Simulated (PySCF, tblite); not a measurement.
**C₅H₁₃OPSi₂: geometry, infrared bands and NMR shifts**

What infrared bands and NMR shifts should C₅H₁₃OPSi₂ (`P[Si@H]1C[Si@@H](OC2CC2)C1`) show?

Computed with tblite 0.8.0 and PySCF 2.14.0, with density-fitted response routines of our own, on a single molecule in the gas phase. Atoms are numbered from 0 throughout.

### 1 The molecule as given

22 atoms, charge 0, multiplicity 1; geometry from: force field or distance geometry start.

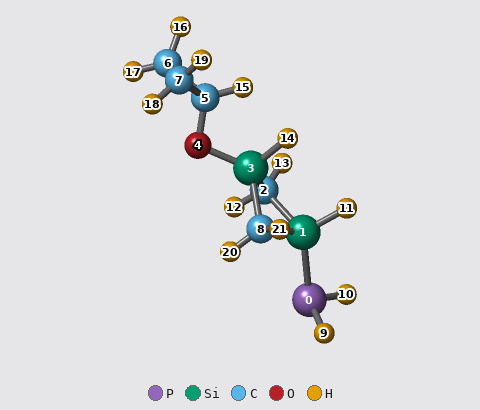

The starting geometry (phosphorus purple, silicon teal, carbon blue, oxygen red, hydrogen amber), atoms numbered.

### 2 Relaxing the molecule with GFN2-xTB

What the job is given:

```
{"job": {"kind": "relax", "xc": "GFN2-xTB", "basis": "xTB"}, "charge": 0, "multiplicity": 1}
P      4.536400     0.402700    -0.546500
Si     2.595700    -0.146200     0.302800
C      1.312500     1.218700     0.271000
Si     0.077700    -0.168800     0.073400
O     -1.332700     0.155300    -0.786300
C     -2.357900     0.167000     0.167700
C     -3.665900     0.813300    -0.079600
C     -3.533300    -0.666900    -0.316600
C      1.433700    -1.092700    -0.826500
H      5.220400    -0.811300    -0.933400
H      5.286900     1.038000     0.542300
H      2.616900    -0.719800     1.663100
H      1.389800     1.856400    -0.624000
H      1.149400     1.736800     1.230700
H     -0.215700    -0.898200     1.336200
H     -1.989700    -0.033900     1.214100
H     -4.239700     1.053500     0.868700
H     -3.880300     1.447800    -0.945800
H     -3.523500    -0.936400    -1.405400
H     -3.858000    -1.410800     0.430700
H      1.523400    -0.832700    -1.892400
H      1.443400    -2.152600    -0.546600
```

Launch:

```
$ OMP_NUM_THREADS=1 python probes_run.py task.json out
```

This one command runs all jobs of the session in turn.

The log of the run:

```text
step      E/eV     max force
  0    -742.68033    2.364
  1    -743.09253    1.332
  2    -743.42921    1.524
  3    -743.61851    0.984
  4    -743.78718    0.867
  5    -743.88048    0.701
  6    -743.92124    0.432
  7    -743.94349    0.383
  8    -743.96130    0.434
  9    -743.98535    0.351
 10    -744.00944    0.325
 11    -744.03200    0.284
 12    -744.05083    0.305
 13    -744.06874    0.297
 14    -744.08669    0.340
 15    -744.10160    0.258
 16    -744.11201    0.234
 17    -744.11986    0.215
 18    -744.12649    0.180
 19    -744.13290    0.189
 20    -744.13989    0.198
 21    -744.14747    0.206
 22    -744.15482    0.246
 23    -744.16145    0.305
 24    -744.16785    0.274
 25    -744.17479    0.201
 26    -744.18247    0.235
 27    -744.18986    0.189
 28    -744.19609    0.168
 29    -744.20133    0.185
 30    -744.20639    0.159
 31    -744.21147    0.184
 32    -744.21613    0.164
 33    -744.22005    0.133
 34    -744.22339    0.141
 35    -744.22670    0.147
 36    -744.23038    0.158
 37    -744.23442    0.204
 38    -744.23854    0.169
 39    -744.24243    0.134
 40    -744.24602    0.138
 41    -744.24955    0.153
 42    -744.25340    0.183
 43    -744.25744    0.169
 44    -744.26105    0.158
 45    -744.26406    0.136
 46    -744.26707    0.166
 47    -744.27067    0.188
 48    -744.27473    0.190
 49    -744.27918    0.171
 50    -744.28360    0.114
 51    -744.28610    0.113
 52    -744.28906    0.133
 53    -744.29224    0.193
 54    -744.29567    0.189
 55    -744.29911    0.123
 56    -744.30261    0.132
 57    -744.30613    0.154
 58    -744.30903    0.198
 59    -744.31248    0.167
 60    -744.31591    0.117
 61    -744.31984    0.117
 62    -744.32277    0.135
 63    -744.32706    0.168
 64    -744.33137    0.148
 65    -744.33555    0.122
 66    -744.33834    0.100
 67    -744.34023    0.096
 68    -744.34193    0.090
 69    -744.34370    0.098
 70    -744.34565    0.146
 71    -744.34792    0.120
 72    -744.35094    0.105
 73    -744.35279    0.128
 74    -744.35464    0.100
 75    -744.35602    0.089
 76    -744.35757    0.083
 77    -744.35947    0.103
 78    -744.36155    0.108
 79    -744.36329    0.090
 80    -744.36471    0.084
 81    -744.36606    0.078
 82    -744.36739    0.073
 83    -744.36857    0.071
 84    -744.36951    0.064
 85    -744.37030    0.059
 86    -744.37100    0.067
 87    -744.37172    0.069
 88    -744.37245    0.064
 89    -744.37333    0.061
 90    -744.37400    0.088
 91    -744.37476    0.085
 92    -744.37533    0.052
 93    -744.37583    0.053
 94    -744.37629    0.048
 95    -744.37671    0.058
 96    -744.37705    0.043
 97    -744.37727    0.034
 98    -744.37743    0.026
 99    -744.37758    0.028
100    -744.37777    0.034
101    -744.37798    0.033
102    -744.37817    0.033
103    -744.37831    0.025
104    -744.37841    0.018
105    -744.37848    0.017
106    -744.37855    0.014
107    -744.37861    0.017
108    -744.37867    0.019
109    -744.37873    0.017
110    -744.37880    0.019
111    -744.37890    0.021
112    -744.37901    0.020
113    -744.37913    0.017
114    -744.37924    0.020
115    -744.37935    0.024
116    -744.37947    0.027
117    -744.37963    0.031
118    -744.37986    0.030
119    -744.38010    0.033
120    -744.38034    0.031
121    -744.38058    0.030
122    -744.38082    0.036
123    -744.38113    0.044
124    -744.38155    0.056
125    -744.38213    0.071
126    -744.38284    0.080
127    -744.38382    0.096
128    -744.38465    0.100
129    -744.38562    0.091
130    -744.38648    0.059
131    -744.38736    0.054
132    -744.38794    0.057
133    -744.38873    0.073
134    -744.38977    0.079
135    -744.39121    0.098
136    -744.39213    0.079
137    -744.39277    0.072
138    -744.39330    0.050
139    -744.39402    0.048
140    -744.39443    0.052
141    -744.39496    0.054
142    -744.39533    0.044
143    -744.39569    0.033
144    -744.39604    0.033
145    -744.39640    0.038
146    -744.39675    0.045
147    -744.39710    0.044
148    -744.39745    0.037
149    -744.39783    0.041
150    -744.39825    0.046
151    -744.39869    0.044
152    -744.39913    0.047
153    -744.39954    0.049
154    -744.39990    0.046
155    -744.40020    0.042
156    -744.40045    0.035
157    -744.40062    0.024
158    -744.40079    0.030
159    -744.40101    0.040
160    -744.40132    0.043
161    -744.40169    0.038
162    -744.40201    0.034
163    -744.40224    0.034
164    -744.40240    0.035
165    -744.40258    0.032
166    -744.40284    0.029
167    -744.40302    0.032
168    -744.40326    0.037
169    -744.40344    0.028
170    -744.40360    0.027
171    -744.40374    0.030
172    -744.40386    0.023
173    -744.40398    0.027
174    -744.40411    0.029
175    -744.40425    0.026
176    -744.40433    0.021
177    -744.40440    0.018
178    -744.40446    0.019
179    -744.40450    0.017
180    -744.40455    0.016
181    -744.40459    0.018
182    -744.40463    0.014
183    -744.40467    0.017
184    -744.40471    0.018
185    -744.40477    0.017
186    -744.40486    0.032
187    -744.40497    0.036
188    -744.40512    0.039
189    -744.40528    0.037
190    -744.40552    0.038
191    -744.40572    0.039
192    -744.40601    0.046
193    -744.40627    0.044
194    -744.40589    0.106
195    -744.40680    0.032
196    -744.40703    0.028
197    -744.40720    0.090
198    -744.40770    0.038
199    -744.40797    0.033
200    -744.40761    0.138
201    -744.40877    0.040
202    -744.40922    0.043
203    -744.40960    0.115
204    -744.41050    0.041
205    -744.41102    0.044
206    -744.41124    0.120
207    -744.41227    0.048
208    -744.41280    0.051
209    -744.41386    0.115
210    -744.41521    0.064
211    -744.41648    0.066
212    -744.41752    0.172
213    -744.41870    0.074
214    -744.41981    0.105
215    -744.42193    0.139
216    -744.42399    0.215
217    -744.42552    0.107
218    -744.42672    0.109
219    -744.42745    0.069
220    -744.42822    0.080
221    -744.42889    0.076
222    -744.42944    0.058
223    -744.42996    0.052
224    -744.43022    0.050
225    -744.43039    0.030
226    -744.43055    0.026
227    -744.43067    0.018
228    -744.43077    0.021
229    -744.43083    0.016
230    -744.43088    0.019
231    -744.43093    0.017
232    -744.43098    0.017
233    -744.43102    0.012
234    -744.43104    0.009
```

Run time: 11 s. Hardware: 1 thread of Intel Xeon at 2.50GHz, shared host; peak memory 0.18 GiB.

Along the way: (not every step is listed)

```csv
step,energy from step 0 (eV),largest force (eV/Å)
0,0.0000,2.3637
1,-0.4122,1.3321
2,-0.7489,1.5241
3,-0.9382,0.9839
4,-1.1069,0.8669
5,-1.2002,0.7013
6,-1.2409,0.4322
7,-1.2632,0.3827
8,-1.2810,0.4339
30,-1.5261,0.1587
52,-1.6087,0.1332
74,-1.6743,0.0997
96,-1.6967,0.0433
118,-1.6995,0.0300
140,-1.7141,0.0525
162,-1.7217,0.0341
184,-1.7244,0.0181
206,-1.7309,0.1195
228,-1.7504,0.0208
229,-1.7505,0.0156
230,-1.7505,0.0188
231,-1.7506,0.0174
232,-1.7506,0.0169
233,-1.7507,0.0118
234,-1.7507,0.0092
```

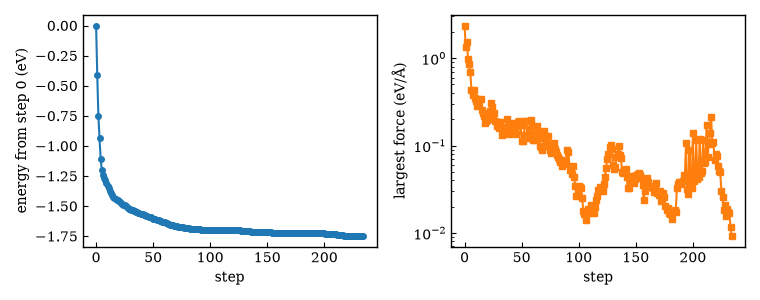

Energy and force, step by step.

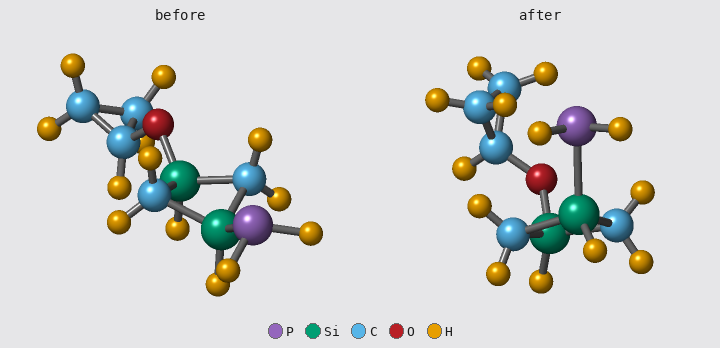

The geometry before (left) and after (right).

Close pairs (by a distance rule), those that changed most:

```csv
bond,before (Å),after (Å),change (Å)
P0–H10,1.467,1.386,-0.081
Si3–O4,1.683,1.620,-0.063
P0–H9,1.446,1.383,-0.063
P0–Si1,2.188,2.248,+0.059
C6–H16,1.134,1.079,-0.055
C2–Si3,1.868,1.917,+0.049
Si1–C2,1.874,1.919,+0.045
C7–H18,1.122,1.078,-0.044
```

The end geometry stands in the next job.

### 3 Harmonic vibrations with GFN2-xTB

What the job is given:

```
{"job": {"kind": "ir", "xc": "GFN2-xTB", "basis": "xTB"}, "charge": 0, "multiplicity": 1}
P      1.855087     0.832489    -1.946271
Si     2.300492    -0.020353     0.085099
C      1.051137     0.660018     1.372946
Si     0.093775    -1.000953     1.347066
O     -1.243003    -1.030565     0.432065
C     -2.225048    -0.076729     0.237264
C     -1.963577     1.053567    -0.709420
C     -2.911265    -0.048233    -1.090540
C      1.504051    -1.751003     0.300940
H      3.061968     0.448273    -2.502794
H      2.338218     2.094225    -1.637231
H      3.715100     0.073331     0.485814
H      0.485001     1.536627     1.068209
H      1.507789     0.891526     2.329809
H     -0.193896    -1.565794     2.665211
H     -2.804919     0.123358     1.133046
H     -2.363818     2.027938    -0.474845
H     -1.000932     1.069851    -1.199705
H     -2.575259    -0.758576    -1.828715
H     -3.970004     0.157326    -1.120043
H      1.201228    -2.256654    -0.610819
H      2.127464    -2.440282     0.860495
```

The log of the run:

```text
mode    cm-1     km/mol
  1      29.6      0.56
  2      38.8      0.54
  3      59.7      0.41
  4      76.4      2.68
  5      86.4      5.85
  6     130.3      3.60
  7     143.6      6.47
  8     207.1      2.62
  9     221.7      4.52
 10     336.2     11.68
 11     366.5      9.48
 12     428.6     11.55
 13     468.5      6.63
 14     537.2     10.61
 15     556.2     62.18
 16     563.0    147.84
 17     618.5     14.59
 18     643.1     94.24
 19     666.4     18.28
 20     667.9     35.97
 21     680.6      3.10
 22     686.3     14.56
 23     706.7    191.93
 24     741.0    164.35
 25     778.6    304.39
 26     790.7     28.04
 27     804.9     49.92
 28     851.4      2.52
 29     912.7      1.94
 30     941.2     78.41
 31     966.0     73.98
 32     981.2     18.14
 33    1035.8     35.50
 34    1065.5      0.94
 35    1076.2     93.81
 36    1078.0      7.47
 37    1081.6     12.25
 38    1084.8      0.16
 39    1149.2     11.69
 40    1151.2     11.26
 41    1184.3    188.15
 42    1261.8      5.13
 43    1349.1     66.85
 44    1415.2      0.27
 45    1455.1      8.72
 46    1459.2      2.83
 47    1468.8     23.45
 48    2150.2    399.19
 49    2252.4    435.01
 50    2286.7    105.48
 51    2373.7    160.92
 52    2989.7     51.67
 53    3008.4     21.80
 54    3023.0     15.95
 55    3028.7     31.85
 56    3032.8     37.07
 57    3076.3     12.45
 58    3091.2     16.03
 59    3098.0     24.27
 60    3121.3     33.23
```

It took 5 s on 1 thread of Intel Xeon at 2.50GHz, shared host; peak memory 0.18 GiB.

Which atoms move in the most intense modes:

```csv
cm⁻¹,km/mol,atoms
563,147.8,H11 75 %
707,191.9,"Si1 16 %, C8 15 %, C2 14 %"
741,164.3,"C2 22 %, C8 16 %, H12 10 %"
779,304.4,"C8 19 %, C2 18 %, Si3 18 %, Si1 17 %"
1184,188.2,"O4 31 %, C5 30 %"
2150,399.2,H11 97 %
2252,435.0,H14 97 %
2374,160.9,"H9 60 %, H10 36 %"
```

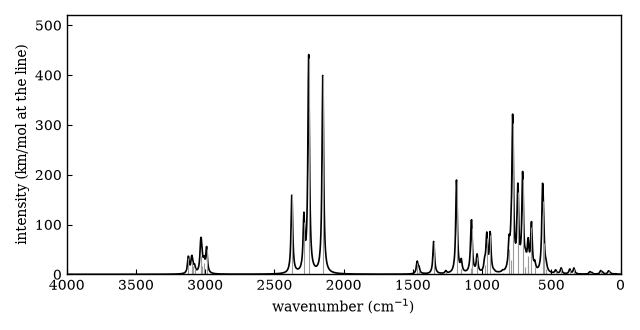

The infrared spectrum from these modes, unscaled. Lines are broadened to a width of 14 cm⁻¹ (Lorentzian).

(Continued in part 2 of 2.)
